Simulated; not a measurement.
# Run report: SnH5, geometry relaxation

- system: SnH5, multiplicity 2
- method: UKS revPBE-D4/def2-SVP

It belongs to a series of runs on one base structure; here: end point A relaxed. Figures and captions count atoms from 1; the log counts them from 0 in places.

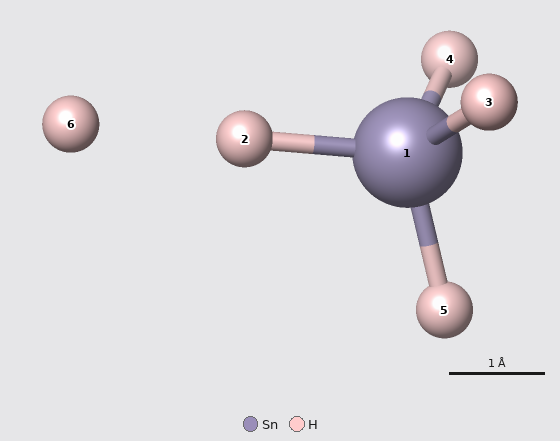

Figure 1. The starting structure (ball-and-stick view, seen at a tilt; atoms are numbered from 1 in the order of the input). Sticks mark near contacts. Bond lengths as drawn: H–Sn 1.73 to 1.74 Å.

### The input
```yaml
crystal:
  periodic: [false, false, false]
  atoms:
    - { symbol: Sn, position_ang: [0.0004, 0.0, -0.070077] }
    - { symbol: H, position_ang: [0.000214, 0.0, 1.673334] }
    - { symbol: H, position_ang: [1.634897, 0.0, -0.644729] }
    - { symbol: H, position_ang: [-0.816826, 1.41561, -0.645084] }
    - { symbol: H, position_ang: [-0.816826, -1.41561, -0.645084] }
    - { symbol: H, position_ang: [-6.0e-05, 0.0, 3.533441] }
magnetization:
  spin_polarized: true
  initial_magnetization: 1
basis:
  gaussian: { orbitals: def2-SVP }
hamiltonian:
  xc: revpbe
  dispersion: d4
relax:
  f_tol: 0.03
  max_steps: 50
```

Launch command:
```bash
dft run input.yaml --threads 1 --pin off --max-ram 2048MiB --backend cpu --events-out ev --progress --plain --runs-dir out
```

### Log
```
The last accepted step is kept in [file] (removed where the run ends without a failure and the disk answers)
Engine: dft, aarch64-unknown-linux-gnu
Functional definition: revPBE
  parameter kappa = 1.245
  parameter beta = 0.06672455060314922
  exchange = pbe_x(kappa = kappa, mu = beta*pi^2/3)
  correlation = pbe_c(beta = beta)
581 factors; their error is unknown
mean field evaluation 1: about -5909.6709 eV, gradient 9.0e0 eV
mean field evaluation 2: about -5910.1077 eV, gradient 6.0e0 eV
mean field evaluation 4: about -5910.3431 eV, gradient 1.8e-1 eV
mean field evaluation 8: about -5910.3384 eV, gradient 6.7e-2 eV
mean field evaluation 16: about -5910.3385 eV, gradient 2.0e-5 eV
mean field -5910.33846913 eV, -217.2009325692 hartree, gradient 2.0e-5 eV, S^2 0.751281; 0 other end points of the search recorded, 0 dependent functions left out
the calculation of the forces begins
reference -5910.33852351 eV, -217.2009345678 hartree; 14, 13 occupied and 37, 38 virtual orbitals, 581 factors
relax step   1: F+E_penalty+E_count = -5910.53155295 eV  Δ(F+E_penalty+E_count) = +0.000e0 eV  max|allowed force component| = 5.509e-2 eV/Å  Δτ_max = 0.0000 Å  (25 SCF iters, accepted)
these checks for a lower state are left out or cut short: starts, cluster_reference, orbital_swaps, neighbouring_geometries, increment
581 factors; their error is unknown
mean field -5910.33881701 eV, -217.2009453537 hartree, gradient 7.4e-5 eV, S^2 0.751362; 0 other end points of the search recorded, 0 dependent functions left out
[... from here on the field's lines of each further geometry are left out, up to the last ...]
relax step   2: F+E_penalty+E_count = -5910.53299822 eV  Δ(F+E_penalty+E_count) = -1.445e-3 eV  max|allowed force component| = 7.893e-2 eV/Å  Δτ_max = 0.0184 Å  (25 SCF iters, accepted)
relax step   3: F+E_penalty+E_count = -5910.55242007 eV  Δ(F+E_penalty+E_count) = -1.942e-2 eV  max|allowed force component| = 3.733e-1 eV/Å  Δτ_max = 0.1582 Å  (25 SCF iters, accepted)
relax step   4: F+E_penalty+E_count = -5910.63683667 eV  Δ(F+E_penalty+E_count) = -8.442e-2 eV  max|allowed force component| = 9.792e-1 eV/Å  Δτ_max = 0.1950 Å  (26 SCF iters, accepted)
relax step   5: F+E_penalty+E_count = -5910.70117044 eV  Δ(F+E_penalty+E_count) = -6.433e-2 eV  max|allowed force component| = 1.082e0 eV/Å  Δτ_max = 0.0441 Å  (28 SCF iters, accepted)
relax step   6: F+E_penalty+E_count = -5911.03642062 eV  Δ(F+E_penalty+E_count) = -3.353e-1 eV  max|allowed force component| = 2.193e0 eV/Å  Δτ_max = 0.1956 Å  (30 SCF iters, accepted)
relax step   7: F+E_penalty+E_count = -5910.84962720 eV  Δ(F+E_penalty+E_count) = +1.868e-1 eV  max|allowed force component| = 6.924e0 eV/Å  Δτ_max = 0.1951 Å  (27 SCF iters, rejected (line search))
relax step   8: F+E_penalty+E_count = -5911.30565488 eV  Δ(F+E_penalty+E_count) = -2.692e-1 eV  max|allowed force component| = 1.577e0 eV/Å  Δτ_max = 0.0950 Å  (28 SCF iters, accepted)
relax step   9: F+E_penalty+E_count = -5911.45719062 eV  Δ(F+E_penalty+E_count) = -1.515e-1 eV  max|allowed force component| = 1.241e0 eV/Å  Δτ_max = 0.1000 Å  (27 SCF iters, accepted)
relax step  10: F+E_penalty+E_count = -5911.60845553 eV  Δ(F+E_penalty+E_count) = -1.513e-1 eV  max|allowed force component| = 9.484e-1 eV/Å  Δτ_max = 0.1500 Å  (27 SCF iters, accepted)
relax step  11: F+E_penalty+E_count = -5911.63463291 eV  Δ(F+E_penalty+E_count) = -2.618e-2 eV  max|allowed force component| = 2.594e0 eV/Å  Δτ_max = 0.1938 Å  (28 SCF iters, accepted)
relax step  12: F+E_penalty+E_count = -5911.73883838 eV  Δ(F+E_penalty+E_count) = -1.042e-1 eV  max|allowed force component| = 2.795e-1 eV/Å  Δτ_max = 0.1192 Å  (25 SCF iters, accepted)
relax step  13: F+E_penalty+E_count = -5911.76596253 eV  Δ(F+E_penalty+E_count) = -2.712e-2 eV  max|allowed force component| = 1.915e-1 eV/Å  Δτ_max = 0.1514 Å  (27 SCF iters, accepted)
relax step  14: F+E_penalty+E_count = -5911.78128942 eV  Δ(F+E_penalty+E_count) = -1.533e-2 eV  max|allowed force component| = 7.263e-2 eV/Å  Δτ_max = 0.1236 Å  (26 SCF iters, accepted)
relax step  15: F+E_penalty+E_count = -5911.78884364 eV  Δ(F+E_penalty+E_count) = -7.554e-3 eV  max|allowed force component| = 3.872e-2 eV/Å  Δτ_max = 0.1379 Å  (26 SCF iters, accepted)
relax step  16: F+E_penalty+E_count = -5911.79043638 eV  Δ(F+E_penalty+E_count) = -1.593e-3 eV  max|allowed force component| = 2.260e-2 eV/Å  Δτ_max = 0.0773 Å  (25 SCF iters, accepted)
the calculation of the forces begins
reference -5911.63507674 eV, -217.2485820200 hartree; 14, 13 occupied and 37, 38 virtual orbitals, 581 factors
relax step  17: F+E_penalty+E_count = -5911.79089212 eV  Δ(F+E_penalty+E_count) = -4.557e-4 eV  max|allowed force component| = 3.480e-3 eV/Å  Δτ_max = 0.0560 Å  (23 SCF iters, accepted)
```

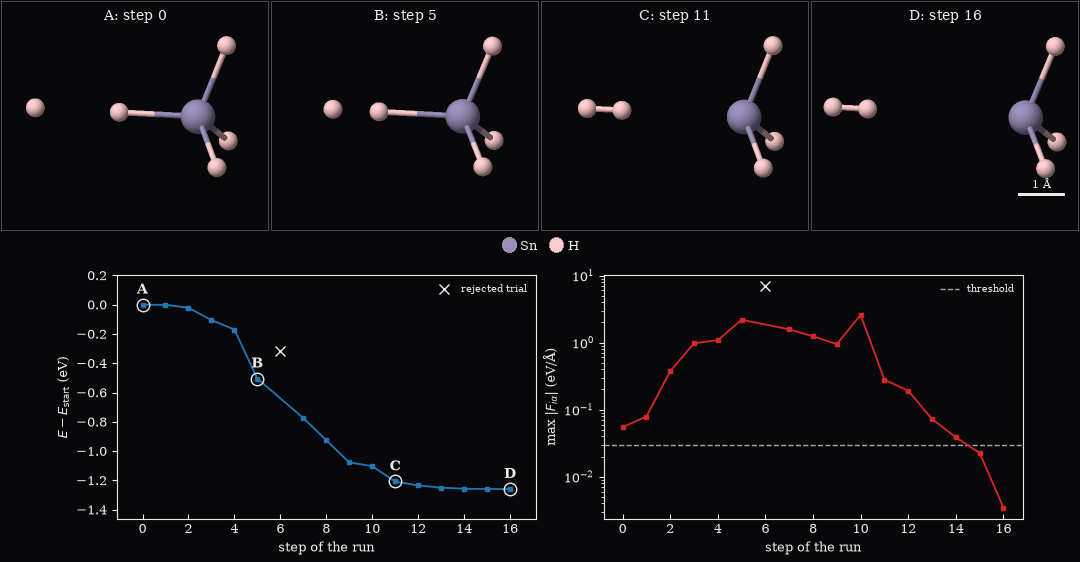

Figure 2. Frames of the relaxation (ball-and-stick view, seen at a tilt) above the curves, on which the letters mark them (the first geometry is step 0 here and step 1 in the log).

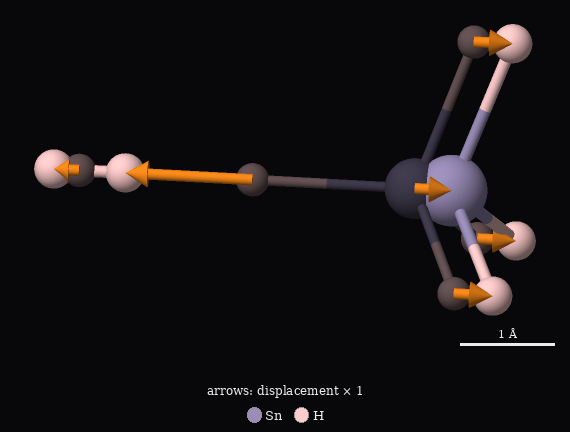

Figure 3. Start (faint) and end (solid) with the displacements as orange arrows, at true length (ball-and-stick view, seen at a tilt). The two geometries are laid on each other by the best rigid fit. The largest move after the best rigid fit is that of H2, 1.37 Å. Largest moves by element: H 1.37 Å, Sn 0.39 Å. Among the contacts that change: Sn1–H2 1.743 → 3.503 Å, H2–H6 1.860 → 0.767 Å, Sn1–H3 1.733 → 1.745 Å. New bonds form: H2–H6 (1.86 → 0.77 Å). Bonds break: Sn1–H2 (1.74 → 3.50 Å). Over 16 geometry steps the energy falls by 1.259 eV. Largest force component: 0.055 eV/Å at the start, 0.0035 eV/Å at the end. The line search rejected the trial step at point 6 (counted from 0) and went back. (Atoms are counted from 1 in the order of the input.)

```
581 factors; their error is unknown
mean field -5911.63502592 eV, -217.2485801523 hartree, gradient 1.3e-5 eV, S^2 0.751142; 1 other end points of the search recorded, 0 dependent functions left out
the calculation of the forces begins
reference -5911.63507674 eV, -217.2485820200 hartree; 14, 13 occupied and 37, 38 virtual orbitals, 581 factors
Total energy: -5911.79094294 eV, -217.2543099972 hartree
Atom 0 at     0.000649     0.000000    -0.463727 Å, force     0.000600    -0.000000    -0.000638 eV/Å
Atom 1 at     0.000049     0.000000     3.039319 Å, force    -0.000014     0.000000     0.000921 eV/Å
Atom 2 at     1.640096    -0.000000    -1.060461 Å, force     0.003372    -0.000000    -0.000371 eV/Å
Atom 3 at    -0.819230     1.419836    -1.059990 Å, force    -0.001986     0.003480    -0.000595 eV/Å
Atom 4 at    -0.819230    -1.419836    -1.059990 Å, force    -0.001986    -0.003480    -0.000595 eV/Å
Atom 5 at    -0.000535    -0.000000     3.806651 Å, force     0.000013    -0.000000     0.001278 eV/Å
Dipole moment:    -0.000004    -0.000000     0.053345 e Å
```

### Trajectory as extended XYZ (Å, eV, eV/Å), 17 frames, from step=1 to step=17
```
6
Properties=species:S:1:pos:R:3:forces:R:3 step=1 energy=-5910.53155
Sn    0.0004    0.0000   -0.0701   -0.0020   0.0000  -0.0313
H     0.0002    0.0000    1.6733   -0.0001   0.0000   0.0406
H     1.6349    0.0000   -0.6447   -0.0492   0.0000   0.0147
H    -0.8168    1.4156   -0.6451    0.0256  -0.0445   0.0155
H    -0.8168   -1.4156   -0.6451    0.0256   0.0445   0.0155
H    -0.0001    0.0000    3.5334    0.0000   0.0000  -0.0551
6
Properties=species:S:1:pos:R:3:forces:R:3 step=2 energy=-5910.53300
Sn    0.0004    0.0000   -0.0654    0.0011   0.0000   0.0011
H     0.0001    0.0000    1.6763    0.0001   0.0000   0.0789
H     1.6278    0.0000   -0.6412    0.0302   0.0000  -0.0057
H    -0.8132    1.4091   -0.6414   -0.0157   0.0274  -0.0063
H    -0.8132   -1.4091   -0.6414   -0.0157  -0.0274  -0.0063
H    -0.0001    0.0000    3.5151    0.0000   0.0000  -0.0618
6
Properties=species:S:1:pos:R:3:forces:R:3 step=3 energy=-5910.55242
Sn    0.0003    0.0000   -0.0338    0.0050   0.0000  -0.1015
H     0.0001    0.0000    1.7078    0.0001   0.0000   0.3733
H     1.6204    0.0000   -0.6095    0.1247   0.0000  -0.0310
H    -0.8095    1.4025   -0.6097   -0.0650   0.1129  -0.0331
H    -0.8095   -1.4025   -0.6097   -0.0650  -0.1129  -0.0331
H     0.0000    0.0000    3.3568    0.0000   0.0000  -0.1747
6
Properties=species:S:1:pos:R:3:forces:R:3 step=4 energy=-5910.63684
Sn    0.0003    0.0000    0.0065    0.0064   0.0000  -0.3842
H     0.0001    0.0000    1.7646    0.0001   0.0000   0.9792
H     1.6162    0.0000   -0.5769    0.1693   0.0000  -0.0319
H    -0.8074    1.3989   -0.5771   -0.0879   0.1528  -0.0345
H    -0.8074   -1.3989   -0.5771   -0.0879  -0.1528  -0.0345
H     0.0000    0.0000    3.1618    0.0000   0.0000  -0.4941
6
Properties=species:S:1:pos:R:3:forces:R:3 step=5 energy=-5910.70117
Sn    0.0003    0.0000    0.0028    0.0035   0.0000  -0.2874
H     0.0001    0.0000    1.7970    0.0000   0.0000   1.0818
H     1.6259    0.0000   -0.5718    0.0986   0.0000  -0.0248
H    -0.8123    1.4074   -0.5720   -0.0511   0.0887  -0.0261
H    -0.8123   -1.4074   -0.5720   -0.0511  -0.0887  -0.0261
H     0.0000    0.0000    3.1177    0.0001   0.0000  -0.7174
6
Properties=species:S:1:pos:R:3:forces:R:3 step=6 energy=-5911.03642
Sn    0.0002    0.0000    0.0443    0.0054   0.0000  -1.0040
H     0.0001    0.0000    1.8991   -0.0002   0.0000   2.1933
H     1.6181    0.0000   -0.5545    0.1705   0.0000  -0.0470
H    -0.8083    1.4006   -0.5547   -0.0879   0.1522  -0.0490
H    -0.8083   -1.4006   -0.5547   -0.0879  -0.1522  -0.0490
H     0.0000    0.0000    2.9222    0.0001   0.0000  -1.0443
6
Properties=species:S:1:pos:R:3:forces:R:3 step=7 energy=-5910.84963 accepted=F
Sn    0.0002    0.0000    0.0494    0.0062   0.0000  -1.4658
H     0.0001    0.0000    2.0724    0.0002   0.0000  -5.0457
H     1.6197    0.0000   -0.5489    0.2321   0.0000  -0.1360
H    -0.8091    1.4019   -0.5491   -0.1191   0.2064  -0.1383
H    -0.8091   -1.4019   -0.5491   -0.1191  -0.2064  -0.1383
H     0.0000    0.0000    2.7271   -0.0003   0.0000   6.9241
6
Properties=species:S:1:pos:R:3:forces:R:3 step=8 energy=-5911.30566
Sn    0.0004    0.0000    0.0110    0.0023   0.0000  -0.8141
H     0.0001    0.0000    1.9941   -0.0001   0.0000   1.5766
H     1.6286    0.0000   -0.5609    0.1748   0.0000  -0.1101
H    -0.8137    1.4099   -0.5611   -0.0885   0.1536  -0.1110
H    -0.8137   -1.4099   -0.5611   -0.0885  -0.1536  -0.1110
H     0.0000    0.0000    2.8798    0.0000   0.0000  -0.4305
6
Properties=species:S:1:pos:R:3:forces:R:3 step=9 energy=-5911.45719
Sn    0.0004    0.0000   -0.0262    0.0020   0.0000  -0.6029
H     0.0001    0.0000    2.0941   -0.0001   0.0000   1.2414
H     1.6334    0.0000   -0.6059    0.1197   0.0000  -0.0819
H    -0.8160    1.4140   -0.6061   -0.0608   0.1056  -0.0826
H    -0.8160   -1.4140   -0.6061   -0.0608  -0.1056  -0.0826
H     0.0000    0.0000    2.9520    0.0000   0.0000  -0.3914
6
Properties=species:S:1:pos:R:3:forces:R:3 step=10 energy=-5911.60846
Sn    0.0004    0.0000   -0.0787    0.0006   0.0000  -0.4281
H     0.0001    0.0000    2.2441   -0.0002   0.0000   0.9484
H     1.6393    0.0000   -0.6759    0.0063   0.0000  -0.0208
H    -0.8190    1.4192   -0.6760   -0.0034   0.0061  -0.0210
H    -0.8190   -1.4192   -0.6760   -0.0034  -0.0061  -0.0210
H    -0.0001    0.0000    3.0643    0.0001   0.0000  -0.4574
6
Properties=species:S:1:pos:R:3:forces:R:3 step=11 energy=-5911.63463
Sn    0.0005    0.0000   -0.1652   -0.0003   0.0000  -0.1757
H     0.0001    0.0000    2.4379    0.0009   0.0000  -2.2717
H     1.6475    0.0000   -0.7403   -0.0131   0.0000  -0.0490
H    -0.8230    1.4263   -0.7402    0.0067  -0.0115  -0.0489
H    -0.8230   -1.4263   -0.7402    0.0067   0.0115  -0.0489
H    -0.0002    0.0000    3.1499   -0.0009   0.0000   2.5941
6
Properties=species:S:1:pos:R:3:forces:R:3 step=12 energy=-5911.73884
Sn    0.0005    0.0000   -0.2064    0.0004   0.0000  -0.0712
H    -0.0001    0.0000    2.5007    0.0000   0.0000  -0.0880
H     1.6424    0.0000   -0.7872    0.0224   0.0000  -0.0400
H    -0.8205    1.4219   -0.7871   -0.0114   0.0198  -0.0401
H    -0.8205   -1.4219   -0.7871   -0.0114  -0.0198  -0.0401
H    -0.0001    0.0000    3.2691   -0.0001   0.0000   0.2795
6
Properties=species:S:1:pos:R:3:forces:R:3 step=13 energy=-5911.76596
Sn    0.0008    0.0000   -0.2766   -0.0130   0.0000  -0.1395
H     0.0001    0.0000    2.6448   -0.0001   0.0000   0.1915
H     1.6571    0.0000   -0.8623   -0.1396   0.0000   0.0127
H    -0.8279    1.4358   -0.8623    0.0763  -0.1335   0.0173
H    -0.8279   -1.4358   -0.8623    0.0763   0.1335   0.0173
H    -0.0003    0.0000    3.4205    0.0001   0.0000  -0.0993
6
Properties=species:S:1:pos:R:3:forces:R:3 step=14 energy=-5911.78129
Sn    0.0008    0.0000   -0.3349   -0.0107   0.0000  -0.0640
H     0.0001    0.0000    2.7684    0.0000   0.0000   0.0150
H     1.6499    0.0000   -0.9229   -0.0726   0.0000   0.0024
H    -0.8244    1.4289   -0.9230    0.0417  -0.0720   0.0062
H    -0.8244   -1.4289   -0.9230    0.0417   0.0720   0.0062
H    -0.0003    0.0000    3.5373    0.0000   0.0000   0.0343
6
Properties=species:S:1:pos:R:3:forces:R:3 step=15 energy=-5911.78884
Sn    0.0007    0.0000   -0.3942   -0.0044   0.0000  -0.0387
H     0.0001    0.0000    2.9063    0.0000   0.0000  -0.0048
H     1.6393    0.0000   -0.9949    0.0012   0.0000   0.0054
H    -0.8189    1.4196   -0.9946    0.0016  -0.0031   0.0070
H    -0.8189   -1.4196   -0.9946    0.0016   0.0031   0.0070
H    -0.0004    0.0000    3.6739    0.0000   0.0000   0.0241
6
Properties=species:S:1:pos:R:3:forces:R:3 step=16 energy=-5911.79044
Sn    0.0007    0.0000   -0.4342   -0.0009   0.0000  -0.0121
H     0.0001    0.0000    2.9836    0.0000   0.0000  -0.0144
H     1.6391    0.0000   -1.0330    0.0090   0.0000   0.0011
H    -0.8187    1.4190   -1.0326   -0.0040   0.0069   0.0014
H    -0.8187   -1.4190   -1.0326   -0.0040  -0.0069   0.0014
H    -0.0005    0.0000    3.7506    0.0000   0.0000   0.0226
6
Properties=species:S:1:pos:R:3:forces:R:3 step=17 energy=-5911.79089
Sn    0.0006    0.0000   -0.4637    0.0006   0.0000  -0.0006
H     0.0000    0.0000    3.0393    0.0000   0.0000   0.0009
H     1.6401    0.0000   -1.0605    0.0034   0.0000  -0.0004
H    -0.8192    1.4198   -1.0600   -0.0020   0.0035  -0.0006
H    -0.8192   -1.4198   -1.0600   -0.0020  -0.0035  -0.0006
H    -0.0005    0.0000    3.8067    0.0000   0.0000   0.0013
```

### Results in brief

```tsv
quantity	value
outcome	converged
total energy	−5911.7909 eV
mean-field energy	−5911.6351 eV
⟨S²⟩	0.751
largest force (length of the vector) at the end	0.004 eV/Å
hardware	1 thread of Arm Neoverse V1, 112 GiB of memory available, shared host
wall time	27 s
peak memory	0.11 GiB
```
